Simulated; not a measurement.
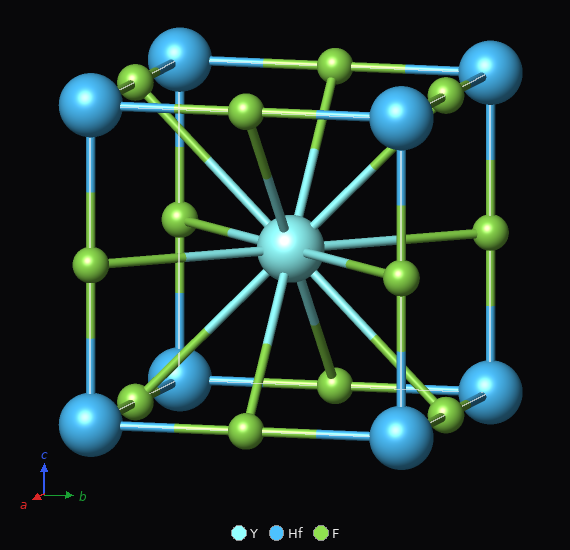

Crystal structure, ball-and-stick style, seen slightly off an axis. Atoms at the boundary of the conventional unit cell (the box) are drawn once for each face, edge or corner they touch. Cell: a = 4.42 Å, b = 4.42 Å, c = 4.42 Å, α = 90.00°, β = 90.00°, γ = 90.00°.

The structure comes from a structure type filled with these elements by a generator (whether the compound takes this form wasn't checked). Earlier steps of the study may have refined or changed the cell and positions. It was the input of a calculation with the program.

> State composition, symmetry and coordination.

Formula: YHfF₃. Space group: Pm-3m (No. 221). Lattice: primitive cubic. The structure is of the kind named cubic perovskite. The cell comprises 1 formula unit: 1 Y, 1 Hf, 3 F. Y is coordinated by twelve F in a cuboctahedral arrangement at about 3.1 Å. Around each Hf lie six F in an octahedral arrangement at about 2.2 Å. The neighbours of F are four Y and two Hf in a distorted octahedral arrangement (about 3.1 Å to Y, 2.2 Å to Hf). The bonds build a three-dimensional framework.

Run with DFT PBE, scalar-relativistic, plane waves, PAW and these settings: a 420 eV plane-wave basis, an 8×8×8 k-point mesh, Gaussian smearing of 0.1 eV, no spin polarisation.

> Classify it as metallic or gapped, with the value.

A metal: bands cross the Fermi level.

> List the Bader charges.

Y +1.14 e; Hf +1.97 e; F -1.04 e.

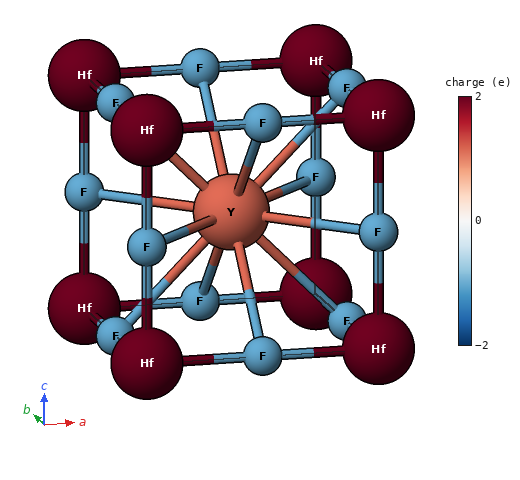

The atoms coloured by those charges. The run's cell of 5 atoms is drawn.

> Is the structure in equilibrium?

Yes. All forces vanish to within 0.01 eV/Å. The pressure is 0.0 GPa, close to zero.

Run time: the PBE single point behind this (5 atoms in its input) took 27 s on one thread of Intel Xeon 6975P-C (Granite Rapids), with a peak memory of 0.52 GiB. Launch command: `dft run input.yaml --threads 1 --pin off --max-ram 2048MiB --backend cpu --events-out ev --progress --plain --runs-dir out`. The host was shared, so the time is rough. The program was a development build.
